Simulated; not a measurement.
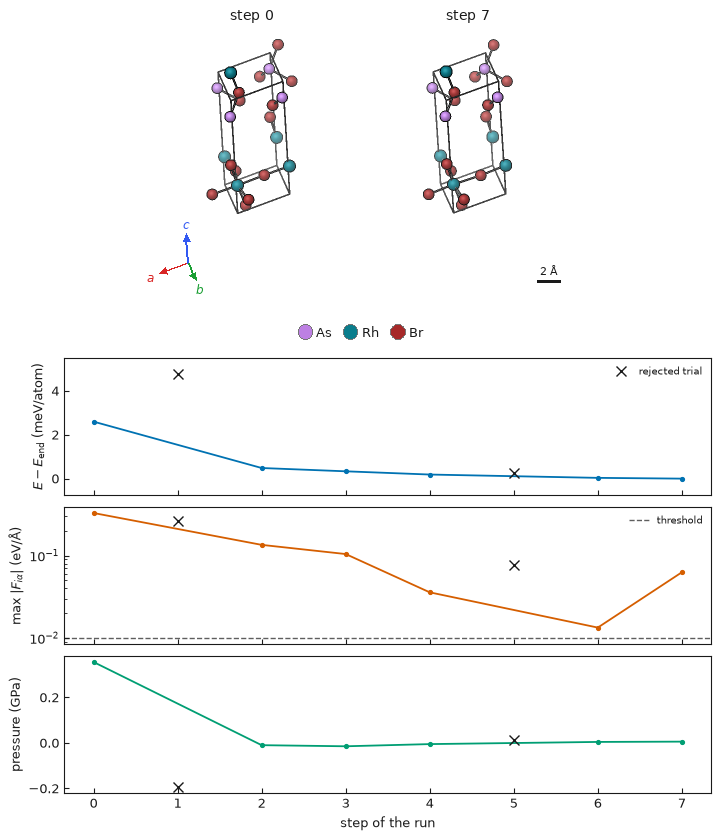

First and last geometry of a relaxation of crystalline AsRhBr$_{6}$ (built on the MoWO6-8 type type), with the history of the run. Style: ball-and-stick. Shown: the cell of the calculation, from a free direction.

Level of theory: DFT, r2SCAN+rVV10, plane waves, PAW.

Input
```yaml
crystal:
  lattice:
    - [3.5767899086, -3.5031625789, -0.6685944942]
    - [3.5767899086, 3.5031625789, -0.6685944942]
    - [-1.7841129861, 0.0, 10.603796987]
  atoms:
    - { symbol: As, position: [1.0409264143, 1.0409264143, 0.8744224183] }
    - { symbol: Rh, position: [-0.0353568155, -0.0353568155, 0.2335384856] }
    - { symbol: Br, position: [0.4293480791, -0.1294454222, 0.2092727675] }
    - { symbol: Br, position: [-0.1294454222, 0.4293480791, 0.2092727675] }
    - { symbol: Br, position: [0.6554937222, 1.1489757283, 0.7265700907] }
    - { symbol: Br, position: [1.1489757283, 0.6554937222, 0.7265700907] }
    - { symbol: Br, position: [0.092081304, 0.092081304, 0.4680568426] }
    - { symbol: Br, position: [-0.2020220201, -0.2020220201, 0.9862975171] }
kpoints:
  mp_grid: { grid: [6, 6, 2] }
hamiltonian:
  xc: r2scan
  dispersion: rvv10
scf:
  occupations: { method: fermi_dirac, width: 0.03 }
relax:
  f_tol: 0.01
  cell: {}
  max_steps: 120
```

Command:
```bash
dft run input.yaml --threads 4 --pin off --max-ram 4608MiB --backend cpu --events-out ev --progress --plain --runs-dir out
```

**What do the curves and the structures tell?**

The run was cut off at its time limit before the relaxation converged, so the last structure is only a point on the way. The largest moves relative to the cell, 0.080 Å, are those of Br3 and Br4. Br3 goes along [−2 1 −1]. Largest moves by element: Br 0.080 Å, Rh 0.063 Å, As 0.031 Å. The volume changes by +1.0 %, with a = b 5.051 → 5.058 Å (+0.1 %), c 10.753 → 10.771 Å (+0.2 %), α 104.4° → 103.7°, β 104.4° → 103.7°, γ 87.8° → 88.2°. Near-neighbour distances that change, for instance: Rh2–Br8 2.514 → 2.582 Å, As1–Br8 2.457 → 2.450 Å, Rh2–Br7 2.368 → 2.375 Å, As1–Br5 2.330 → 2.326 Å. Bond angles that change, for instance: Br3–Rh2–Br4 106.6° → 102.6°, Br3–Rh2–Br4 69.8° → 73.5°, Br3–Rh2–Br7 96.4° → 98.7°. The space group stays Cm (No. 8). After 5 accepted moves (7 points after the start) the energy has fallen by 2.6 meV per atom. Largest force component: 0.33 eV/Å at the start, 0.063 eV/Å at the end. Pressure: 0.36 GPa at the start and 0.01 GPa at the end. The line search rejected the trial steps at points 1, 5 of the run, counted from 0. The run took 7.7 min on 4 threads of Intel(R) Xeon(R) Processor @ 2.50GHz (Skylake/Cascade Lake), on a shared host, peak memory 1.4 GiB.
